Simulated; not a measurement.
# H4O3Sn: molecular dynamics, part 2 of 2

The plan is to follow the molecule's vibrations and see whether its bonds hold. The start is relaxed first. Runs: 150 steps of 1 fs under a Nosé-Hoover thermostat at 1000 K; 150 steps of 1 fs at constant energy, with velocities drawn for 50 K. SMILES of the start: [OH][SnH]([OH])[OH].

RKS PBE-D4/def2-SVP. The steps go on from the part before.

### 9 The trajectory

The trajectory, every 8 steps (energies from step 0):

```tsv
time (fs)	T (K)	potential energy change (meV/atom)	total energy change (meV/atom)
0.0	50	0.0	0.00
8.0	436	-37.6	-0.14
16.0	720	-65.4	-0.43
24.0	386	-32.9	-0.32
32.0	682	-61.7	-0.46
40.0	507	-44.5	-0.13
48.0	690	-62.3	-0.22
56.0	563	-50.1	-0.36
64.0	268	-21.3	-0.23
72.0	737	-67.0	-0.39
80.0	385	-32.6	-0.09
88.0	251	-19.5	-0.05
96.0	716	-64.9	-0.38
104.0	451	-39.1	-0.25
112.0	666	-60.2	-0.50
120.0	457	-39.7	-0.20
128.0	461	-40.0	-0.15
136.0	615	-55.0	-0.26
144.0	524	-46.4	-0.41
150.0	376	-31.7	-0.07
```

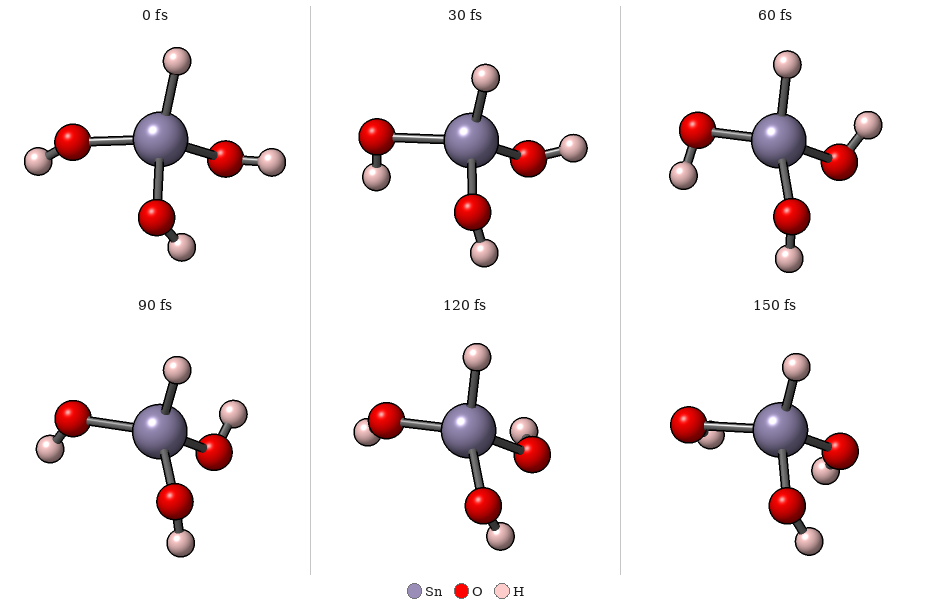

The system at six times, viewed from a chosen angle. Sticks join atoms within a bonding distance in each frame.

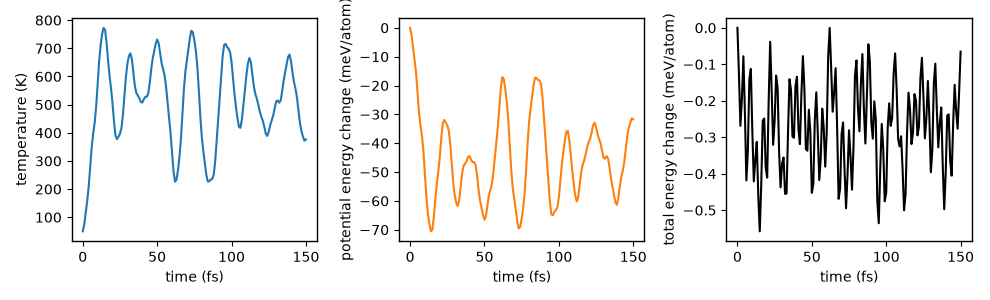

Traces against time; each panel has its own scale.

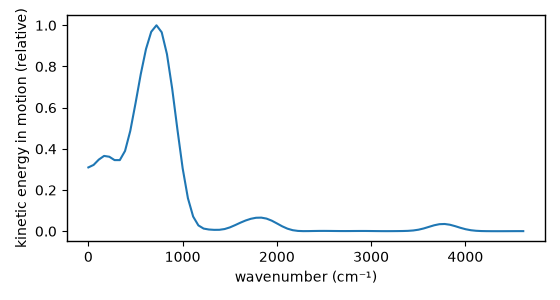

Power spectrum of the mass-weighted velocities; a run of 150 fs resolves no finer than about 440 cm⁻¹.

Maxima of the velocity power spectrum (cm⁻¹, relative height; resolution about 440 cm⁻¹): 720 (100).

### 10 Snapshots as a file

Positions (Å) and forces (eV/Å):

```xyz
8
time_fs=19.0 T=558 dE=-0.3968
Sn    0.001   -0.065    0.028    1.269   -0.242    0.287
O    -0.137   -0.425    2.013   -1.136    0.720   -0.742
H    -1.121   -0.248    1.982    0.635   -0.352    0.969
H     1.731   -0.116   -0.407   -0.716    0.113    0.084
O    -1.069    1.561   -0.513    0.462   -0.256   -0.468
H    -0.730    1.627   -1.441   -0.423    0.412    0.265
O    -0.854   -1.679   -0.709   -0.411   -0.706   -0.588
H    -1.779   -1.679   -1.034    0.321    0.311    0.191
8
time_fs=38.0 T=523 dE=-0.3693
Sn   -0.003   -0.076    0.024    1.063   -1.115    1.461
O    -0.160   -0.296    2.065    0.788    0.213   -0.750
H    -0.930   -0.395    2.659   -0.167    0.121   -0.805
H     1.670   -0.215   -0.527   -0.452    0.201    0.434
O    -1.037    1.481   -0.476   -1.121    0.971    0.184
H    -0.841    2.067   -1.220    0.372   -0.053   -0.253
O    -0.834   -1.666   -0.827    0.046   -0.182   -0.162
H    -1.781   -1.462   -0.857   -0.529   -0.154   -0.109
8
time_fs=56.0 T=563 dE=-0.4004
Sn    0.008   -0.110    0.051   -0.745    0.450   -2.232
O    -0.114   -0.110    1.971   -0.275   -0.454    1.714
H    -0.905   -0.575    2.304    0.012    0.093    0.110
H     1.752    0.108   -0.149   -0.567   -0.194   -0.237
O    -1.145    1.572   -0.456    0.907   -1.286    0.254
H    -0.450    2.021   -0.971   -0.115    0.530   -0.290
O    -0.881   -1.689   -0.971    1.320    0.636    0.577
H    -1.841   -1.649   -0.860   -0.538    0.224    0.104
8
time_fs=75.0 T=729 dE=-0.5287
Sn   -0.003   -0.131    0.036    0.481    1.621    0.667
O    -0.112   -0.010    2.072    0.582   -0.218   -0.712
H    -0.910   -0.343    2.511   -0.352   -0.160   -0.141
H     1.677    0.013   -0.448   -0.357   -0.182    0.227
O    -1.103    1.500   -0.424   -0.536   -0.831    0.164
H    -0.677    2.299   -0.752    0.555    0.263   -0.157
O    -0.825   -1.596   -1.004    0.529   -0.436   -0.024
H    -1.776   -1.536   -0.879   -0.902   -0.058   -0.023
8
time_fs=94.0 T=671 dE=-0.4854
Sn   -0.007   -0.117    0.035    0.728   -1.289    1.503
O    -0.089   -0.020    2.101    0.455   -0.353   -0.866
H    -0.990    0.031    2.470   -0.149    0.027   -0.278
H     1.605   -0.422   -0.475    0.100    0.266    0.220
O    -1.099    1.407   -0.427   -0.674    1.345   -0.596
H    -0.509    2.182   -0.388   -0.175    0.384   -0.020
O    -0.822   -1.581   -1.019    0.068   -0.501   -0.043
H    -1.783   -1.544   -1.134   -0.353    0.120    0.079
8
time_fs=112.0 T=666 dE=-0.4817
Sn    0.008   -0.124    0.059   -0.742    0.402   -2.493
O    -0.061   -0.070    1.988   -0.589    0.067    1.663
H    -0.931    0.303    2.240    0.070   -0.121    0.250
H     1.724   -0.205   -0.055    0.008   -0.017   -0.377
O    -1.175    1.519   -0.508    0.607   -1.131    0.118
H    -0.868    2.341   -0.078    0.170   -0.082    0.102
O    -0.875   -1.646   -1.034    0.470    0.861    0.738
H    -1.803   -1.374   -1.190    0.006    0.022   -0.002
8
time_fs=131.0 T=515 dE=-0.3631
Sn    0.011   -0.119    0.038   -0.805    1.752    0.990
O    -0.137   -0.139    2.062    0.586   -0.647   -0.462
H    -0.556    0.371    2.779   -0.219    0.188   -0.676
H     1.624    0.010   -0.440    0.456   -0.156    0.072
O    -1.128    1.484   -0.568    0.440   -0.346    0.731
H    -1.203    1.997    0.274   -0.118   -0.048   -0.456
O    -0.868   -1.579   -0.927   -0.782   -0.517   -0.414
H    -1.752   -1.233   -1.212    0.442   -0.227    0.215
8
time_fs=150.0 T=376 dE=-0.2537
Sn    0.011   -0.083    0.033    0.671   -2.296    0.834
O    -0.132   -0.277    2.082   -0.477    1.018   -1.324
H    -0.712    0.529    2.011    0.046   -0.344    1.312
H     1.593   -0.193   -0.477    0.722    0.181   -0.238
O    -1.038    1.405   -0.560   -1.442    2.074   -0.214
H    -1.749    1.788    0.010    0.559   -0.364   -0.302
O    -0.911   -1.613   -0.848   -0.853   -0.065   -0.372
H    -1.809   -1.321   -1.164    0.774   -0.205    0.304
```

On run 2: The temperature starts at 50 K and averages 504 K in the second half, where it ranges from 227 to 729 K; the start was no minimum (force components up to 1.8 eV/Å), and the potential energy that it sheds (44 meV/atom) turns into motion, which in so few atoms is no thermal temperature. The total energy strays from its start by at most 0.56 meV/atom, 1.1 % of the mean kinetic energy, which is good for a step of 1 fs. No bond forms or breaks.

### 11 Summary of results

This closing draws on all 2 parts.

| quantity | value |
| --- | --- |
| relaxation of the start | 13 moves, 0.230 eV lower |
| run 1: length | 150 steps of 1 fs |
| run 1: temperature, first and last step | 1000 and 565 K |
| run 1: temperature, second half | mean 696 K, from 423 to 1050 K |
| run 1: potential energy, second half | +65 meV/atom from this run's first step |
| run 1: largest change of the conserved energy | 0.97 meV/atom |
| run 1: bonds formed or broken | 0 |
| run 2: length | 150 steps of 1 fs |
| run 2: temperature, first and last step | 50 and 376 K |
| run 2: temperature, second half | mean 504 K, from 227 to 729 K |
| run 2: potential energy, second half | -44 meV/atom from this run's first step |
| run 2: largest change of the total energy | 0.56 meV/atom |
| run 2: bonds formed or broken | 0 |

Mean temperatures of the second halves: 696 K, 504 K. No bond formed or broke in any run. 150 fs on 8 atoms is far too short and small for converged averages. The nuclei move classically, without zero-point motion, which matters most for hydrogen.

Wall time of the runs with 8 atoms in the input: PBE-D4/def2-SVP relaxation, 44 s; PBE-D4/def2-SVP dynamics (2 runs), 6.1 to 6.2 min each. They ran on one thread of Arm Neoverse V1. Launch command: `dft run input.yaml --threads 1 --pin off --max-ram 2048MiB --backend cpu --events-out ev --progress --plain --runs-dir out`. Each time covers all that its run computed. The hosts were shared, and the program was a development build.
